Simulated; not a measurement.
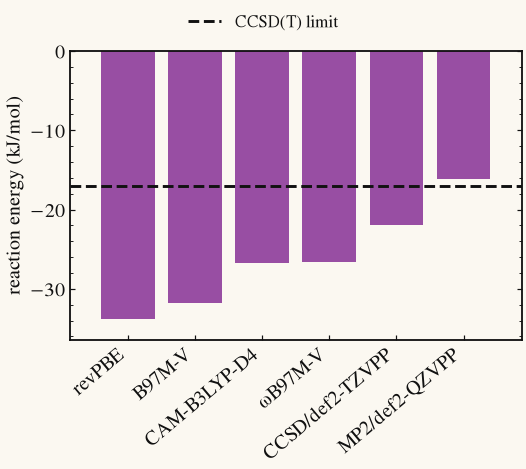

Electronic reaction energy of C₂H₆F₂GeO (CC[O][GeH]([F])[F]) + HF (F) → GeHF₃ ([F][GeH]([F])[F]) + C₂H₆O (CCO) (SMILES in brackets) at several levels (functionals in def2-TZVPP unless a basis is named), isolated molecules at PBE0-D4 triple-zeta geometries, minima by their frequencies, no zero-point or thermal terms. The line is frozen-core CCSD(T) at the basis limit (MP2 extrapolated from triple and quadruple zeta, plus CCSD(T) less MP2 in a smaller set). No dispersion term is added to revPBE. The distance of CCSD/def2-TZVPP and MP2/def2-QZVPP to the limit includes basis error.

What do zero-point energy and temperature add?

Zero-point change 6.8 kJ/mol; at 298.15 K and 1 bar the CCSD(T) limit plus thermal terms gives an enthalpy of reaction of −14.4 and a free energy of −14.2 kJ/mol (harmonic PBE0-D4 modes, ideal gas).

Give the values.

| level | kJ/mol | less CCSD(T) limit |
| --- | --- | --- |
| revPBE | −33.8 | −16.8 |
| B97M-V | −31.8 | −14.8 |
| CAM-B3LYP-D4 | −26.7 | −9.7 |
| ωB97M-V | −26.7 | −9.7 |
| CCSD/def2-TZVPP | −21.9 | −5.0 |
| MP2/def2-QZVPP | −16.2 | 0.8 |
| CCSD(T) limit | −17.0 | 0.0 |

Note: no scalar relativity up to krypton; outer-core shells are correlated without core-valence functions, which makes the correlated values less sure; one conformer of each flexible molecule.
